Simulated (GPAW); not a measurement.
## Geometry relaxation of SiH₄S (part 1 of 2)

SiH₄S (Si(SH)H3), SMILES [H][Si]([H])([H])S, computed with optPBE-vdW/dz(dzp), RKS, scalar-relativistic datasets (GPAW 26.7.0).

The geometry comes from this level: GFN2-xTB.

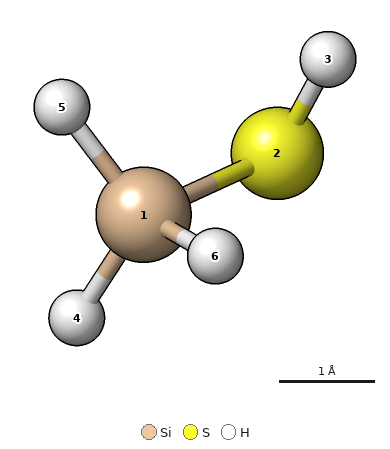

The structure as given in the input (ball-and-stick view, seen at a tilt; atoms are numbered from 1 in the order of the input). Bond lengths as drawn: H–S 1.33 Å, H–Si 1.45 to 1.46 Å and S–Si 2.15 Å.

**Input (run.py)**
```python
from ase.io import write
from ase.io.zmatrix import parse_zmatrix
from ase.optimize import FIRE
from gpaw import GPAW

zmat = """
Si
S 1 r2
H 2 r3 1 a3
H 1 r4 2 a4 3 d4
H 1 r5 4 a5 2 d5
H 1 r6 4 a6 5 d6
"""
values = dict(r2=2.146967, r3=1.325384, a3=97.03278, r4=1.45155, a4=103.17938, d4=178.40108, r5=1.457099, a5=113.22767, d5=116.1467, r6=1.457539, a6=113.09849, d6=127.75829)
system = parse_zmatrix(zmat, defs=values)
system.center(vacuum=4.5)

calc = GPAW(mode='lcao',
            basis='dz(dzp)',
            xc={'name': 'optPBE-vdW', 'backend': 'libvdwxc'},
            symmetry='off',
            h=0.18,
            maxiter=150,
            txt='molecule.txt')
system.calc = calc

opt = FIRE(system, trajectory='molecule.traj')
converged = opt.run(fmax=0.05, steps=40)
print('Converged:', converged)
print(f'Final energy: {system.get_potential_energy():.5f} eV')
print(f'r(S1-Si0): {system.get_distance(1, 0):.4f} Ang')
print(f'r(H2-S1) = {system.get_distance(2, 1):.4f} Ang')
write('relaxed.xyz', system)
```

Run as:
```bash
OMP_NUM_THREADS=1 python run.py
```

**Output**
```
Step     Time          Energy          fmax
FIRE:    0 00:00:00      -37.476949        2.785323
FIRE:    1 00:00:19      -37.609611        1.834895
FIRE:    2 00:00:38      -37.722112        1.098120
FIRE:    3 00:00:58      -37.750380        1.202475
FIRE:    4 00:01:11      -37.756836        1.117364
FIRE:    5 00:01:26      -37.767896        0.945964
FIRE:    6 00:01:42      -37.780163        0.679137
FIRE:    7 00:01:57      -37.789571        0.348845
FIRE:    8 00:02:12      -37.793260        0.298212
FIRE:    9 00:02:26      -37.792214        0.568502
FIRE:   10 00:02:30      -37.792613        0.554634
FIRE:   11 00:02:38      -37.793376        0.526677
FIRE:   12 00:02:45      -37.794429        0.487205
FIRE:   13 00:02:53      -37.795676        0.438072
FIRE:   14 00:03:03      -37.797014        0.381613
FIRE:   15 00:03:13      -37.798342        0.323244
FIRE:   16 00:03:23      -37.799575        0.267406
FIRE:   17 00:03:34      -37.800767        0.217111
FIRE:   18 00:03:44      -37.801857        0.187071
FIRE:   19 00:03:54      -37.802851        0.188290
FIRE:   20 00:04:04      -37.803853        0.236724
FIRE:   21 00:04:12      -37.805051        0.268008
FIRE:   22 00:04:20      -37.806638        0.277454
FIRE:   23 00:04:30      -37.808705        0.247381
FIRE:   24 00:04:40      -37.811117        0.180133
FIRE:   25 00:04:51      -37.813466        0.141326
FIRE:   26 00:05:03      -37.815260        0.163212
FIRE:   27 00:05:15      -37.816569        0.204135
FIRE:   28 00:05:25      -37.817916        0.190385
FIRE:   29 00:05:35      -37.819311        0.108072
FIRE:   30 00:05:47      -37.819846        0.090846
FIRE:   31 00:05:51      -37.819899        0.091489
FIRE:   32 00:05:55      -37.819997        0.086812
FIRE:   33 00:06:03      -37.820121        0.062234
FIRE:   34 00:06:12      -37.820251        0.057337
FIRE:   35 00:06:20      -37.820375        0.055234
FIRE:   36 00:06:28      -37.820497        0.057373
FIRE:   37 00:06:36      -37.820628        0.063372
FIRE:   38 00:06:44      -37.820793        0.065032
FIRE:   39 00:06:52      -37.821001        0.059062
FIRE:   40 00:07:00      -37.821240        0.045631
Converged: True
Final energy: -37.82124 eV
r(S1-Si0): 2.2796 Ang
r(H2-S1) = 1.4067 Ang
```

**Trajectory as extended XYZ (Å, eV, eV/Å), 41 frames, from step=0 to step=40**
```
6
Properties=species:S:1:pos:R:3:forces:R:3 step=0 energy=-37.47695
Si    4.9438    5.9128    5.6821   -0.3730   0.1577   0.0179
S     7.0908    5.9128    5.6821    1.8156  -2.1122  -0.0150
H     7.2531    7.2282    5.6821    0.3206   2.0391  -0.0085
H     4.6129    4.5000    5.6427   -0.4516  -1.0601  -0.0270
H     4.5003    6.6401    4.5000   -0.6600   0.5076  -0.8603
H     4.5000    6.5701    6.9050   -0.6610   0.4538   0.8797
6
Properties=species:S:1:pos:R:3:forces:R:3 step=1 energy=-37.60961
Si    4.9401    5.9143    5.6823   -0.2127   0.0347   0.0103
S     7.1089    5.8916    5.6820    1.5712  -0.9477   0.0000
H     7.2563    7.2486    5.6821    0.2229   0.9480  -0.0072
H     4.6083    4.4894    5.6424   -0.4212  -0.8221  -0.0191
H     4.4937    6.6452    4.4914   -0.5664   0.4139  -0.6952
H     4.4934    6.5746    6.9138   -0.5776   0.3735   0.7157
6
Properties=species:S:1:pos:R:3:forces:R:3 step=2 energy=-37.72211
Si    4.9343    5.9162    5.6826    0.0340  -0.1292   0.0004
S     7.1434    5.8617    5.6819    1.0203   0.4055  -0.0203
H     7.2617    7.2778    5.6819    0.1635  -0.2951   0.0049
H     4.5994    4.4704    5.6420   -0.3567  -0.4265  -0.0077
H     4.4813    6.6545    4.4757   -0.4038   0.2392  -0.3957
H     4.4808    6.5830    6.9299   -0.4105   0.2111   0.4109
6
Properties=species:S:1:pos:R:3:forces:R:3 step=3 energy=-37.75038
Si    4.9295    5.9160    5.6829    0.2370  -0.2139  -0.0072
S     7.1889    5.8406    5.6814    0.2671   1.1724  -0.0086
H     7.2690    7.3000    5.6818    0.1878  -0.9673   0.0046
H     4.5863    4.4472    5.6414   -0.2589  -0.0013  -0.0022
H     4.4643    6.6663    4.4558   -0.2085   0.0170  -0.0379
H     4.4636    6.5936    6.9503   -0.2168   0.0161   0.0423
6
Properties=species:S:1:pos:R:3:forces:R:3 step=4 energy=-37.75684
Si    4.9301    5.9154    5.6828    0.2267  -0.1918  -0.0064
S     7.1896    5.8435    5.6814    0.2651   1.0854  -0.0099
H     7.2694    7.2975    5.6818    0.1889  -0.8828   0.0051
H     4.5857    4.4472    5.6414   -0.2536  -0.0051  -0.0024
H     4.4638    6.6664    4.4557   -0.2038   0.0111  -0.0300
H     4.4630    6.5936    6.9505   -0.2126   0.0103   0.0338
6
Properties=species:S:1:pos:R:3:forces:R:3 step=5 energy=-37.76790
Si    4.9313    5.9144    5.6828    0.2084  -0.1504  -0.0050
S     7.1909    5.8492    5.6814    0.2576   0.9101  -0.0103
H     7.2704    7.2929    5.6819    0.1907  -0.7144   0.0062
H     4.5844    4.4472    5.6414   -0.2427  -0.0121  -0.0027
H     4.4627    6.6664    4.4556   -0.1950  -0.0001  -0.0152
H     4.4620    6.5937    6.9506   -0.2045  -0.0009   0.0180
6
Properties=species:S:1:pos:R:3:forces:R:3 step=6 energy=-37.78016
Si    4.9330    5.9130    5.6828    0.1828  -0.0948  -0.0032
S     7.1929    5.8571    5.6813    0.2444   0.6336  -0.0044
H     7.2718    7.2865    5.6819    0.1939  -0.4659   0.0068
H     4.5825    4.4471    5.6414   -0.2264  -0.0202  -0.0031
H     4.4612    6.6665    4.4554   -0.1824  -0.0154   0.0050
H     4.4604    6.5938    6.9509   -0.1926  -0.0162  -0.0037
6
Properties=species:S:1:pos:R:3:forces:R:3 step=7 energy=-37.78957
Si    4.9352    5.9114    5.6827    0.1516  -0.0323  -0.0011
S     7.1956    5.8665    5.6812    0.2233   0.2680  -0.0025
H     7.2738    7.2791    5.6820    0.2000  -0.1455   0.0047
H     4.5799    4.4470    5.6414   -0.2049  -0.0264  -0.0036
H     4.4591    6.6665    4.4552   -0.1666  -0.0331   0.0286
H     4.4582    6.5937    6.9511   -0.1761  -0.0340  -0.0292
6
Properties=species:S:1:pos:R:3:forces:R:3 step=8 energy=-37.79326
Si    4.9379    5.9098    5.6826    0.1155   0.0261   0.0010
S     7.1992    5.8764    5.6811    0.1944  -0.1324  -0.0093
H     7.2766    7.2716    5.6820    0.2079   0.2138   0.0001
H     4.5766    4.4468    5.6413   -0.1786  -0.0264  -0.0040
H     4.4565    6.6663    4.4552   -0.1478  -0.0513   0.0530
H     4.4554    6.5936    6.9511   -0.1537  -0.0523  -0.0555
6
Properties=species:S:1:pos:R:3:forces:R:3 step=9 energy=-37.79221
Si    4.9410    5.9086    5.6826    0.0770   0.0664   0.0024
S     7.2034    5.8845    5.6810    0.1494  -0.4629  -0.0119
H     7.2803    7.2661    5.6821    0.2121   0.5274  -0.0022
H     4.5727    4.4464    5.6413   -0.1506  -0.0166  -0.0033
H     4.4533    6.6659    4.4555   -0.1276  -0.0673   0.0741
H     4.4521    6.5931    6.9508   -0.1273  -0.0683  -0.0777
6
Properties=species:S:1:pos:R:3:forces:R:3 step=10 energy=-37.79261
Si    4.9410    5.9086    5.6826    0.0755   0.0643   0.0023
S     7.2035    5.8842    5.6810    0.1470  -0.4683  -0.0119
H     7.2804    7.2664    5.6821    0.2107   0.5131  -0.0022
H     4.5726    4.4464    5.6413   -0.1500  -0.0151  -0.0033
H     4.4532    6.6659    4.4555   -0.1273  -0.0670   0.0737
H     4.4520    6.5931    6.9508   -0.1269  -0.0681  -0.0772
6
Properties=species:S:1:pos:R:3:forces:R:3 step=11 energy=-37.79338
Si    4.9411    5.9087    5.6826    0.0761   0.0591   0.0021
S     7.2037    5.8836    5.6810    0.1485  -0.4164  -0.0123
H     7.2807    7.2671    5.6821    0.2095   0.4832  -0.0022
H     4.5724    4.4464    5.6413   -0.1495  -0.0129  -0.0031
H     4.4530    6.6658    4.4556   -0.1268  -0.0661   0.0725
H     4.4518    6.5930    6.9507   -0.1261  -0.0672  -0.0759
6
Properties=species:S:1:pos:R:3:forces:R:3 step=12 energy=-37.79443
Si    4.9413    5.9088    5.6826    0.0750   0.0518   0.0018
S     7.2039    5.8828    5.6810    0.1480  -0.3761  -0.0127
H     7.2810    7.2680    5.6821    0.2070   0.4410  -0.0021
H     4.5721    4.4463    5.6413   -0.1485  -0.0093  -0.0029
H     4.4528    6.6657    4.4558   -0.1260  -0.0648   0.0711
H     4.4516    6.5929    6.9505   -0.1249  -0.0661  -0.0741
6
Properties=species:S:1:pos:R:3:forces:R:3 step=13 energy=-37.79568
Si    4.9415    5.9089    5.6826    0.0736   0.0424   0.0014
S     7.2043    5.8817    5.6809    0.1469  -0.3230  -0.0129
H     7.2816    7.2693    5.6821    0.2041   0.3876  -0.0020
H     4.5717    4.4463    5.6413   -0.1472  -0.0048  -0.0027
H     4.4525    6.6655    4.4559   -0.1249  -0.0632   0.0691
H     4.4513    6.5927    6.9503   -0.1233  -0.0646  -0.0718
6
Properties=species:S:1:pos:R:3:forces:R:3 step=14 energy=-37.79701
Si    4.9417    5.9091    5.6826    0.0727   0.0305   0.0010
S     7.2048    5.8804    5.6809    0.1442  -0.2541  -0.0128
H     7.2822    7.2707    5.6821    0.2009   0.3245  -0.0019
H     4.5713    4.4463    5.6412   -0.1455   0.0006  -0.0023
H     4.4521    6.6653    4.4562   -0.1237  -0.0612   0.0666
H     4.4509    6.5925    6.9501   -0.1214  -0.0628  -0.0689
6
Properties=species:S:1:pos:R:3:forces:R:3 step=15 energy=-37.79834
Si    4.9420    5.9093    5.6826    0.0710   0.0178   0.0004
S     7.2054    5.8790    5.6808    0.1414  -0.1832  -0.0120
H     7.2831    7.2724    5.6821    0.1972   0.2561  -0.0017
H     4.5707    4.4463    5.6412   -0.1434   0.0067  -0.0019
H     4.4516    6.6650    4.4564   -0.1221  -0.0590   0.0639
H     4.4504    6.5922    6.9498   -0.1190  -0.0608  -0.0656
6
Properties=species:S:1:pos:R:3:forces:R:3 step=16 energy=-37.79957
Si    4.9423    5.9095    5.6826    0.0691   0.0044  -0.0001
S     7.2061    5.8776    5.6808    0.1378  -0.1081  -0.0105
H     7.2840    7.2742    5.6821    0.1932   0.1848  -0.0017
H     4.5700    4.4462    5.6412   -0.1409   0.0130  -0.0014
H     4.4510    6.6647    4.4568   -0.1201  -0.0566   0.0608
H     4.4498    6.5919    6.9495   -0.1162  -0.0586  -0.0620
6
Properties=species:S:1:pos:R:3:forces:R:3 step=17 energy=-37.80077
Si    4.9428    5.9097    5.6826    0.0668  -0.0106  -0.0008
S     7.2069    5.8759    5.6807    0.1323  -0.0245  -0.0087
H     7.2853    7.2762    5.6821    0.1892   0.1065  -0.0019
H     4.5691    4.4462    5.6412   -0.1376   0.0201  -0.0007
H     4.4502    6.6643    4.4572   -0.1176  -0.0538   0.0571
H     4.4490    6.5915    6.9490   -0.1127  -0.0561  -0.0578
6
Properties=species:S:1:pos:R:3:forces:R:3 step=18 energy=-37.80186
Si    4.9434    5.9099    5.6826    0.0639  -0.0262  -0.0015
S     7.2081    5.8743    5.6806    0.1242   0.0630  -0.0070
H     7.2869    7.2785    5.6820    0.1853   0.0258  -0.0026
H     4.5679    4.4463    5.6412   -0.1332   0.0274   0.0002
H     4.4492    6.6639    4.4577   -0.1142  -0.0508   0.0528
H     4.4481    6.5910    6.9485   -0.1083  -0.0533  -0.0530
6
Properties=species:S:1:pos:R:3:forces:R:3 step=19 energy=-37.80285
Si    4.9441    5.9100    5.6827    0.0604  -0.0406  -0.0023
S     7.2095    5.8728    5.6805    0.1131   0.1464  -0.0060
H     7.2889    7.2808    5.6820    0.1813  -0.0508  -0.0039
H     4.5664    4.4464    5.6412   -0.1275   0.0342   0.0013
H     4.4480    6.6633    4.4584   -0.1099  -0.0478   0.0481
H     4.4469    6.5904    6.9478   -0.1030  -0.0504  -0.0478
6
Properties=species:S:1:pos:R:3:forces:R:3 step=20 energy=-37.80385
Si    4.9450    5.9100    5.6826    0.0561  -0.0519  -0.0029
S     7.2112    5.8717    5.6804    0.0988   0.2151  -0.0059
H     7.2914    7.2829    5.6820    0.1768  -0.1155  -0.0055
H     4.5646    4.4466    5.6412   -0.1204   0.0393   0.0029
H     4.4464    6.6625    4.4591   -0.1041  -0.0448   0.0432
H     4.4454    6.5897    6.9471   -0.0970  -0.0476  -0.0426
6
Properties=species:S:1:pos:R:3:forces:R:3 step=21 energy=-37.80505
Si    4.9460    5.9098    5.6826    0.0496  -0.0575  -0.0034
S     7.2133    5.8713    5.6802    0.0824   0.2550  -0.0059
H     7.2945    7.2847    5.6819    0.1716  -0.1598  -0.0069
H     4.5625    4.4469    5.6412   -0.1117   0.0416   0.0048
H     4.4446    6.6617    4.4600   -0.0966  -0.0421   0.0382
H     4.4436    6.5888    6.9461   -0.0904  -0.0450  -0.0378
6
Properties=species:S:1:pos:R:3:forces:R:3 step=22 energy=-37.80664
Si    4.9472    5.9095    5.6826    0.0437  -0.0568  -0.0037
S     7.2156    5.8717    5.6801    0.0640   0.2699  -0.0061
H     7.2981    7.2859    5.6819    0.1638  -0.1782  -0.0074
H     4.5599    4.4474    5.6412   -0.1012   0.0403   0.0069
H     4.4424    6.6607    4.4610   -0.0874  -0.0399   0.0332
H     4.4415    6.5877    6.9451   -0.0828  -0.0428  -0.0336
```

The GPAW run behind this (6 atoms in its input) took 7.5 min of wall time on one thread of AMD EPYC 9R45 (Zen 5). The host was shared with other jobs, which can slow a run.
